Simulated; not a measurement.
# Wannier-function calculation of ScCuO2

- system: ScCuO2 (R-3m, 4 atoms in the cell)
- method: maximally localised Wannier functions of PBE bands, plane waves, PAW, no spin polarisation

The structure was built on a prototype by a generator; it need not be a known phase. The geometry comes from this level: r2SCAN. It belongs to a series of runs on one base structure; here: metal d and anion p.

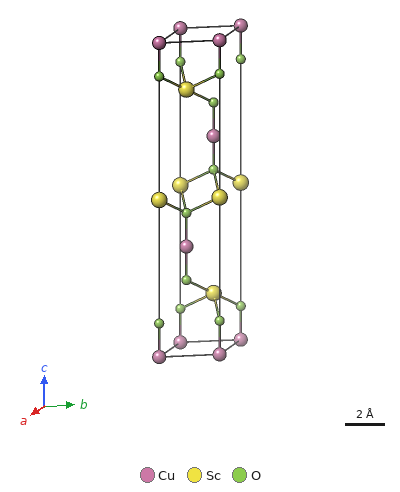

Fig. 1: The structure as given in the input (ball-and-stick view of the cell 3 times as large as that of the calculation, set on its symmetry axes, seen slightly off an axis). An atom can appear more than once, as a periodic image.

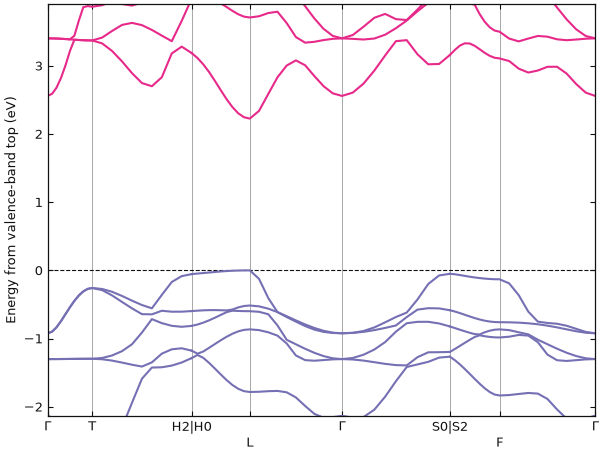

Fig. 2: Band structure along Γ–T–H2|H0–L–Γ–S0|S2–F–Γ, with energies from the valence-band top. There is a gap of 2.23 eV on this path, direct, at L.

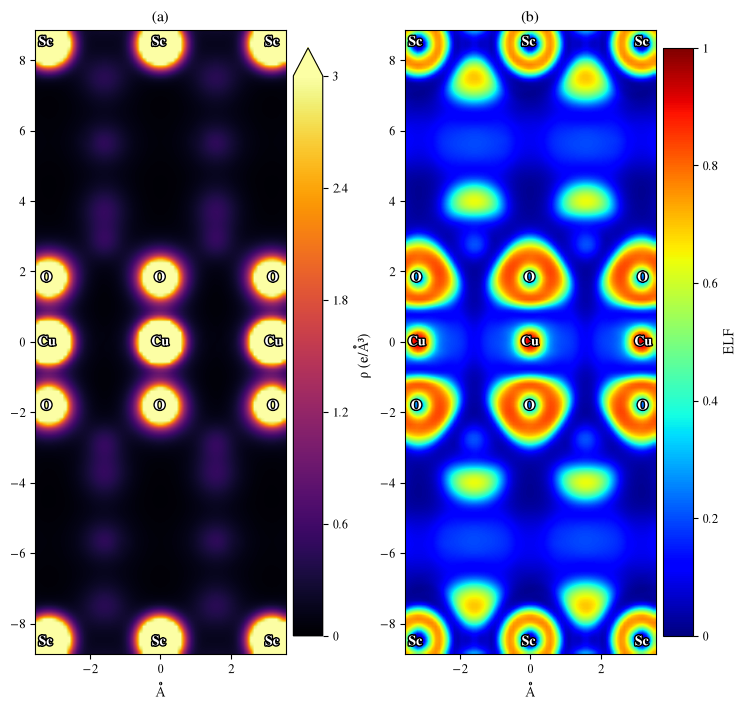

Fig. 3: (a) valence electron density; (b) ELF on the (100) plane of the conventional cell. Cu–O (1.82 Å): ρ at the midpoint is about 0.88 e/Å³; the ELF is about 0.25 at the midpoint. Away from the nuclei the density in this plane falls to 0.03 e/Å³ at its lowest. The strong features right at Cu and Sc lie inside the PAW spheres (semicore, d or f shells) and say nothing about bonding. In a PAW calculation such maps are meaningful between the atoms, not at the nuclei.

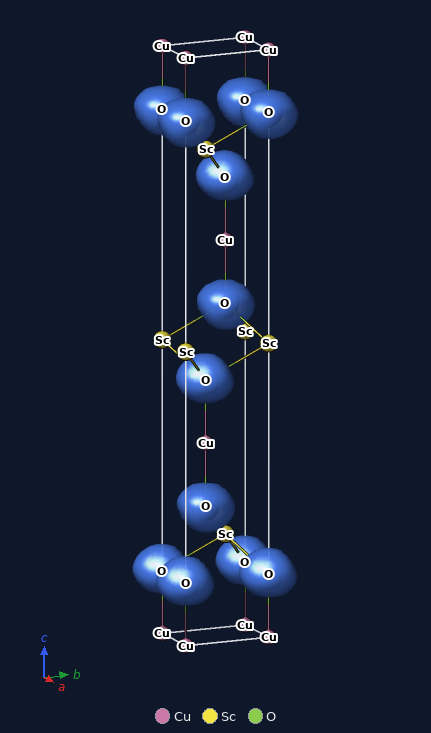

Fig. 4: Isosurface of the ELF at 0.75 (blue), seen slightly off an axis. Core shells and regions of very low density are left out. Sticks mark near contacts. The outline is the cell set on symmetry axes. Along the contacts the grid gives the following. Cu–O (1.82 Å): the ELF is about 0.25 at the midpoint. Sc–O (2.12 Å): the ELF is about 0.15 at the midpoint.

These pictures come from the run below.

**Input**
```yaml
crystal:
  lattice:
    - [1.6079294817, 0.9283385191, 5.676870175]
    - [-1.6079294817, 0.9283385191, 5.676870175]
    - [0.0, -1.8566770382, 5.676870175]
  atoms:
    - { symbol: Cu, position: [0.0, 0.0, 0.0] }
    - { symbol: Sc, position: [0.5, 0.5, 0.5] }
    - { symbol: O, position: [0.1069597852, 0.1069597852, 0.1069597852] }
    - { symbol: O, position: [0.8930402148, 0.8930402148, 0.8930402148] }
kpoints:
  mp_grid: { grid: [8, 8, 8] }
  band_path:
    path:
      - [[0.0, 0.0, 0.0], [0.5, 0.5, 0.5], [0.8155052950614, 0.1844947049386, 0.5]]
      - [[0.5, -0.1844947049386, 0.1844947049386], [0.5, -8.741809299042e-17, -5.207859652971e-17], [0.0, 0.0, 0.0], [0.3422473524693, -0.3422473524693, 8.775338217213e-18]]
      - [[0.6577526475307, -1.246817526164e-16, 0.3422473524693], [0.5, -1.748361859808e-16, 0.5], [0.0, 0.0, 0.0]]
    npoints: 10
hamiltonian:
  xc: pbe
scf:
  occupations: { method: fixed }
  n_extra_bands: 6
output:
  forces: false
  stress: false
  eigenvalues: true
  wannier:
    kmesh: [6, 6, 6]
    projections:
      - { species: Cu, l: d, shell: 3 }
      - { species: Sc, l: d, shell: 3 }
      - { species: O, l: p, shell: 2 }
    minimise: true
    write_hr: true
    conv_tol: 1.0e-08
    max_iter: 3000
  write_density: true
  write_potential: true
  elf: true
  volumetric_format: npy
```

**File wannier.win**
```
! dft wannier90 interface
! projections by site (counted from 0) and shell: 0 3D, 1 3D, 2 2P, 3 2P
! states of the run's bands (counted from 1): 11-21, combinations of 22-28
! their least projectability: 0.5342
num_bands = 16
num_wann  = 16
num_iter  = 2000
conv_tol = 1e-8
conv_window = 5
guiding_centres = true
ws_search_size = 3 2 2
write_hr = true

begin unit_cell_cart
Ang
        1.607929481702225       0.9283385190987155              5.676870175
       -1.607929481702225       0.9283385190987155              5.676870175
                      0.0       -1.856677038197431              5.676870175
end unit_cell_cart

begin atoms_frac
Cu                       0.0                      0.0                      0.0
Sc                       0.5                      0.5                      0.5
O               0.1069597852             0.1069597852             0.1069597852
O               0.8930402148             0.8930402148             0.8930402148
end atoms_frac

mp_grid = 6 6 6
```

Run as:
```bash
dft run input.yaml --threads 4 --pin off --max-ram 3686MiB --backend cpu --events-out ev --progress --plain --runs-dir out
```

**What the program printed**
```
basis.fft_grid_basis auto: the FFT boxes are laid along the combinations [[1, -1, 0], [0, 1, 0], [0, -1, 1]] of the cell's own vectors, 3.216, 5.973 and 3.216 Å long. The dense box has 24×40×24 points. Along the cell's own vectors, as sized, it would have 40×40×40, 2.78 times as many. Of the 12 symmetry operations that the crystal satisfies within crystal.symmetry.tolerance (time reversal apart; of a slab, those that keep its plane) the dense box along the cell's own vectors carries 12, and the one as laid loses 8 of those. basis.fft_grid_basis: typed keeps the cell's own vectors: state it where this run's energies or levels are differenced outside the engine with another run's, or held beside a run that keeps those vectors. Those combinations have planes normal to reciprocal vector 3, as the cell's own vectors have. Each planar average written beside output.write_density, output.write_potential has a row for each plane of the box: 24. The volumetric files lie along those combinations, not along the cell's own vectors: a cube or XSF file states them, and fields.json those of NumPy files.
scf.n_extra_bands = 6 over 21 filled bands (N_el = 42.0): the run solves 27 bands
Engine: dft, aarch64-unknown-linux-gnu
Pseudopotentials: kind: paw
Pseudopotential: Cu, paw, valence charge 19, recommended cutoff 420 eV (normal), Cu.paw
Pseudopotential: Sc, paw, valence charge 11, recommended cutoff 420 eV (normal), Sc.paw
Pseudopotential: O, paw, valence charge 6, recommended cutoff 420 eV (normal), O.paw
Functional definition: PBE
  parameter kappa = 0.804
  parameter beta = 0.06672455060314922
  exchange = pbe_x(kappa = kappa, mu = beta*pi^2/3)
  correlation = pbe_c(beta = beta)
Crystal: 4 atoms, lattice volume = 50.843 Å³
Basis set: ecut = 420 eV, 1003 PW (Γ), FFT grids on a1−a2, a2, −a2+a3
Bands: 27, of which v1, the nominal top of the filled ones, is band 21 counted from 1 (20 counted from 0)
Symmetry: 12 space group operations
Space group: R-3m (ITA 166), of the structure as read, at distance tolerance 3.7e-5 Å
k-points: 65 of 512
Non-local potential: Cu, projectors of the file, l = 0: 3, l = 1: 2, l = 2: 3, l = 3: 1
Non-local potential: Sc, projectors of the file, l = 0: 3, l = 1: 2, l = 2: 3, l = 3: 1
Non-local potential: O, projectors of the file, l = 0: 2, l = 1: 2, l = 2: 1
PAW form: soft (Blöchl's): semilocal exchange-correlation on the pseudo side does not see the compensation charge
PAW one-centre angular grid: Cu, 590 points (default); XC on 64 Gauss nodes
PAW one-centre angular grid: Sc, 590 points (default); XC on 64 Gauss nodes
PAW one-centre angular grid: O, 110 points (default); XC on 64 Gauss nodes
Initial density: superposition of atomic densities (neutral atoms: chi_scale 0, normalization atom), corrected by the library's trained network
Initial wavefunctions: pseudopotential atomic-orbital guess
Functional: x = pbe(κ = 0.804, μ = 0.2195149727645171), c = pbe(β = 0.06672455060314922)
SCF iter   1: F=—  HF=-9900.370865 eV  |F-HF|=—  |Δ(HF+E_count)|=         —  Δρ=1.00e-3  dr2=1.85e-4  ethr=1.77e-3  ⟨swp⟩=3.8  Hψ=5693  notcnv=0  defer=172
preconditioner: auto → none  [insulator: Δε(μ)=2.223 eV  Ē_g=13.795 eV  n_scr=16 (ndim 8)  ℏωp=29.5 eV  f_vac=0.016  ε∞_Penn≈5.6]
SCF iter   2: F=—  HF=-9900.371646 eV  |F-HF|=—  |Δ(HF+E_count)|=   7.81e-4  Δρ=6.77e-4  dr2=1.42e-4  ethr=4.41e-7  ⟨swp⟩=3.0  Hψ=4274  notcnv=0  defer=257
SCF iter   3: F=—  HF=-9900.371711 eV  |F-HF|=—  |Δ(HF+E_count)|=   6.54e-5  Δρ=6.54e-4  dr2=1.03e-4  ethr=3.38e-7  ⟨swp⟩=2.0  Hψ=2909  notcnv=0  defer=211
SCF iter   4: F=—  HF=-9900.371770 eV  |F-HF|=—  |Δ(HF+E_count)|=   5.89e-5  Δρ=2.55e-4  dr2=1.58e-5  ethr=2.46e-7  ⟨swp⟩=2.0  Hψ=1967  notcnv=0  defer=126
SCF iter   5: F=—  HF=-9900.371795 eV  |F-HF|=—  |Δ(HF+E_count)|=   2.48e-5  Δρ=7.86e-5  dr2=1.41e-6  ethr=3.76e-8  ⟨swp⟩=2.0  Hψ=2340  notcnv=0  defer=126
SCF iter   6: F=—  HF=-9900.371797 eV  |F-HF|=—  |Δ(HF+E_count)|=   2.01e-6  Δρ=2.31e-5  dr2=1.02e-7  ethr=3.35e-9  ⟨swp⟩=2.0  Hψ=2344  notcnv=0  defer=126
SCF iter   7: F=-9900.371797 eV  HF=-9900.371797 eV  |F-HF|=1.53e-9  |Δ(HF+E_count)|=   3.42e-7  Δρ=5.73e-6  dr2=1.01e-8  ethr=2.38e-10  ⟨swp⟩=6.2  Hψ=5248  notcnv=0
SCF 1 converged in 7 iterations: F = -9900.371797 eV  dr2 = 1.01e-8
  greatest PAW one-centre occupation: 1.000 electrons in one spin orbital (limit 2), on the Cu atom at site 0 (counted from 0), in its partial waves of l = 0
NSCF: frozen V_eff on 73 k-points
NSCF: frozen V_eff on 35 k-points
the Wannier pass solved 35 of the 216 points of its mesh, and has the states at the others by symmetry: states obtained by the crystal's operations at points that were solved too leave a residual of 3.50e-13 eV (read by the count's bands and the next), within 8.33e-6 eV
NSCF: frozen V_eff on 35 k-points
the Wannier pass solved 35 of the 216 points of its mesh, and has the states at the others by symmetry: states obtained by the crystal's operations at points that were solved too leave a residual of 3.44e-13 eV (read by the count's bands and the next), within 8.33e-6 eV
SCF converged after 7 iterations
Free energy (F): -9900.371797 eV
Harris-Foulkes:  -9900.371797 eV  (|F-HF|=1.53e-9)
Internal energy: -9900.371797 eV  (E = F + TS)
E sigma→0 (E₀):  -9900.371797 eV
Fermi energy:    9.539546 eV
--- Per-component energies (eV) ---
  E_band       = -627.027249
  E_kinetic    = 914.632685
  E_local      = -6596.068613  (includes V_loc(G=0)·N_el)
  E_nonlocal   = 569.325940
  E_hartree    = 2781.269325
  E_xc         = -342.334776
  E_vxc        = -434.152113  (∫ρ·V_xc dr)
  E_paw        = -2936.794116  (= ΣΔE_a)
  E_vpaw       = -643.301851  (= ΣTr[D̂ρ^β])
  E_aug_tail   = 0.005165  (compensation charges beyond the density's cutoff)
  E_ewald      = -4290.407408
  E_smearing   = -0.000000  (= −TS)
  E_closure    = 0.000000  (closes the sum)
  Σ components = -9900.371797   (vs F -9900.371797, Δ=0.00e0)
--- Band table (eV; the first three rows and the last of 65) ---
  k-point 0: bands = ["-101.6872", "-59.2766", "-58.9799", "-58.9799", "-39.2164", "-18.0113", "-17.6462", "-17.6462", "-9.1583", "-7.8674", "2.9169", "5.0751", "5.0751", "6.3771", "6.6956", "7.4045", "7.4045", "8.2384", "8.2384", "8.6169", "8.6169", "12.0976", "12.9418", "12.9418", "13.8380", "16.0544", "16.0544"]
  k-point 1: bands = ["-101.6872", "-59.2765", "-58.9805", "-58.9801", "-39.2073", "-17.9871", "-17.7441", "-17.6620", "-9.0073", "-7.9381", "3.0965", "4.8401", "5.1654", "6.4060", "6.6181", "7.2034", "7.3980", "8.2185", "8.3049", "8.6519", "8.6727", "12.3111", "12.9042", "13.1529", "13.8217", "15.5017", "16.0066"]
  k-point 2: bands = ["-101.6871", "-59.2764", "-58.9819", "-58.9805", "-39.1852", "-17.9828", "-17.9148", "-17.6998", "-8.6596", "-8.0964", "3.5439", "4.5776", "5.3913", "5.6382", "6.6655", "6.7789", "7.6762", "8.2914", "8.4554", "8.7880", "8.8058", "12.6185", "12.9610", "13.5967", "13.7106", "15.2338", "15.9286"]
  k-point 64: bands = ["-101.6872", "-59.2766", "-58.9799", "-58.9799", "-39.2164", "-18.0139", "-17.6463", "-17.6463", "-8.9757", "-8.1028", "4.1985", "4.6141", "5.3170", "5.3170", "6.6418", "6.6418", "6.7752", "8.2432", "8.2432", "9.2811", "9.2811", "12.9112", "12.9112", "13.4058", "13.5905", "15.5415", "15.8662"]
Wannier search: line search 1 of at most 3000: gauge-dependent spread (as the search counts it) 0.9470542 Å², largest recent change 9.1e-1 Å² and fall left 2.4e-3 Å² against conv_tol 1.0e-8 Å², 0 stops escaped
WARN: [file] 1728 periodic images of 1634 elements of H(R) lie 4.88e-4 to 1.95e-3 Å beyond their element's nearest image, near the 9.77e-4 Å window within which an element is shared among its images; whether they share it moves the interpolated H(k) by 3.5e-2 eV (Frobenius norm, root mean square over the Brillouin zone); at the model's own mesh points H(k) does not change
```

**File rho_z.tsv**
```
# z_ang	rho[e/angstrom^3]
# format = dft-planar-average/11
# lattice	1.607929482	0.928338519	5.676870175
# lattice	-1.607929482	0.928338519	5.676870175
# lattice	0.000000000	-1.856677038	5.676870175
# sites	4
# site	29	0.000000000	0.000000000	0.000000000
# site	21	0.000000000	0.000000000	8.515305263
# site	8	0.000000000	0.000000000	1.821590444
# site	8	0.000000000	0.000000000	15.209020081
0.000000	1.997171e0
0.248866	1.842883e0
0.497732	1.479104e0
0.746598	1.092098e0
0.995463	7.912359e-1
1.244329	5.892739e-1
1.493195	4.690876e-1
1.742061	4.196927e-1
1.990927	4.282107e-1
2.239793	4.688412e-1
2.488658	5.130598e-1
2.737524	5.436185e-1
2.986390	5.542475e-1
3.235256	5.436185e-1
3.484122	5.130598e-1
3.732988	4.688412e-1
3.981854	4.282107e-1
4.230719	4.196927e-1
4.479585	4.690876e-1
4.728451	5.892739e-1
4.977317	7.912359e-1
5.226183	1.092098e0
5.475049	1.479104e0
5.723914	1.842883e0
```

**File wannier.spreads.toml**
```
omega_i_ang2 = 16.816394425703606
omega_d_ang2 = 0.0011955222591784988
omega_od_ang2 = 0.9278704588900469
omega_total_ang2 = 17.745460406852832
least_projectability = 0.5342069709548735
b_vectors_match_mmn = true
n_iter = 95
converged = true
rejected_fitted_steps = 1

[[wannier]]
r = [0.0000002761668488870241, -0.0000004895381721542908, -0.0000000010342044086476523]
spread = 0.3994678919779575

[[wannier]]
r = [0.00000046767970030166495, 0.0000002831782264333999, 0.000000004547796408571292]
spread = 0.3995075737180916

[[wannier]]
r = [-0.00000019417093725054375, -0.0000007575307518621254, 0.00000007844709017068529]
spread = 0.4743292877509167

[[wannier]]
r = [-0.0000018430236785575358, -0.00000033564518469910755, -0.00000006260876331084655]
spread = 0.4743306728964075

[[wannier]]
r = [0.0004256980167460121, 0.00025279450591787414, 15.218460756307476]
spread = 0.9007441058266181

[[wannier]]
r = [-0.00023236455546582033, -0.00014010637130913546, 1.8121236353108332]
spread = 0.900781937984322

[[wannier]]
r = [0.0003472505237212816, -0.0002302610940975864, 1.8121394730761757]
spread = 0.9008214926962594

[[wannier]]
r = [-0.0001088419744485382, -0.000007345527139554897, 15.218497048645176]
spread = 0.9008586423964857

[[wannier]]
r = [-0.00001021966038738016, 0.000004588856184311553, -0.0000000014759722777309793]
spread = 0.9281944376969048

[[wannier]]
r = [-0.00012925524981796796, 0.0003669776442740324, 1.706548484409143]
spread = 1.0042866987995276

[[wannier]]
r = [-0.000308292355973067, -0.0002402601984489064, 15.324062150154841]
spread = 1.004287112354774

[[wannier]]
r = [-0.000004288155677421353, 0.0000009684585965609305, 8.515305348538002]
spread = 1.7817543851221558

[[wannier]]
r = [0.0000027499832077441084, -0.00000023727514958185305, 8.515305615410341]
spread = 1.7817864887205275

[[wannier]]
r = [0.000006433531154287838, -0.0000019755125902276356, 8.515304346296753]
spread = 1.8061970396781248

[[wannier]]
r = [0.000006072291426491679, -0.0000015249697131100933, 8.515301530308278]
spread = 2.043943526400298

[[wannier]]
r = [0.0000018036066454904457, -0.0000008486242884858704, 8.515309464094408]
spread = 2.044169112831625

[[curvature_check]]
after_line_search = 20
omega_tilde_before_ang2 = 0.9291099010007634
krylov_steps = 69
lowest_ritz_value_ang2 = -0.0006726202257990969
residual_ang2 = 1.7313446956854996e-17
settled = true
first_negative_step = 7
curvature_along_ang2 = -0.0006701825020160865
angle_rad = 0.27203584602636927
omega_tilde_after_ang2 = 0.9290784781624885
outcome = "escaped"

[[curvature_check]]
after_line_search = 34
omega_tilde_before_ang2 = 0.9290691656634175
krylov_steps = 73
lowest_ritz_value_ang2 = -1.3935494858132268e-5
residual_ang2 = 5.312737765485728e-15
settled = true
first_negative_step = 12
curvature_along_ang2 = -6.406917646004452e-6
angle_rad = 0.0941257149350447
omega_tilde_after_ang2 = 0.9290691127591798
outcome = "escaped"

[[curvature_check]]
after_line_search = 52
omega_tilde_before_ang2 = 0.929068786914558
krylov_steps = 73
lowest_ritz_value_ang2 = -2.1418063485994416e-5
residual_ang2 = 1.8955950933217004e-15
settled = true
first_negative_step = 23
curvature_along_ang2 = -4.675552351890612e-6
angle_rad = 0.144504519857478
omega_tilde_after_ang2 = 0.9290683971616395
outcome = "escaped"

[[curvature_check]]
after_line_search = 58
omega_tilde_before_ang2 = 0.929068164754571
krylov_steps = 77
lowest_ritz_value_ang2 = -2.3382283514820135e-5
residual_ang2 = 6.909578097234836e-17
settled = true
first_negative_step = 26
curvature_along_ang2 = -2.373497400237013e-5
angle_rad = 0.0933303024275417
omega_tilde_after_ang2 = 0.929067603476347
outcome = "escaped"

[[curvature_check]]
after_line_search = 83
omega_tilde_before_ang2 = 0.929066284050473
krylov_steps = 71
lowest_ritz_value_ang2 = -2.2106251938977404e-6
residual_ang2 = 6.453215416382552e-16
settled = true
first_negative_step = 33
curvature_along_ang2 = -2.2106251938977447e-6
angle_rad = 0.09053610757788405
omega_tilde_after_ang2 = 0.9290661863395939
outcome = "escaped"

[[curvature_check]]
after_line_search = 89
omega_tilde_before_ang2 = 0.929066154491765
krylov_steps = 71
lowest_ritz_value_ang2 = -8.378984644029761e-7
residual_ang2 = 1.1474948083331325e-15
settled = true
first_negative_step = 34
curvature_along_ang2 = -8.378984644029764e-7
angle_rad = 0.10929828378262967
omega_tilde_after_ang2 = 0.9290660420954999
outcome = "escaped"

[[curvature_check]]
after_line_search = 95
omega_tilde_before_ang2 = 0.9290659811492255
krylov_steps = 71
lowest_ritz_value_ang2 = 1.2590353480287738e-6
residual_ang2 = 1.1861873860799756e-14
settled = true
outcome = "no-negative-curvature"
```

**Summary**

```csv
quantity,value
outcome,converged
space group (tolerance 0.01 Å),R-3m (166)
electrons treated,42
free energy,−9900.3718 eV
total spread of the Wannier functions,17.745 Å²
Fermi energy,9.540 eV
gap on the k-point mesh,2.23 eV
hardware,"4 threads of Arm Neoverse V2, 24 GiB of memory available, shared host"
wall time,7.7 s (CPU time 27 s)
peak memory,0.5 GiB
```
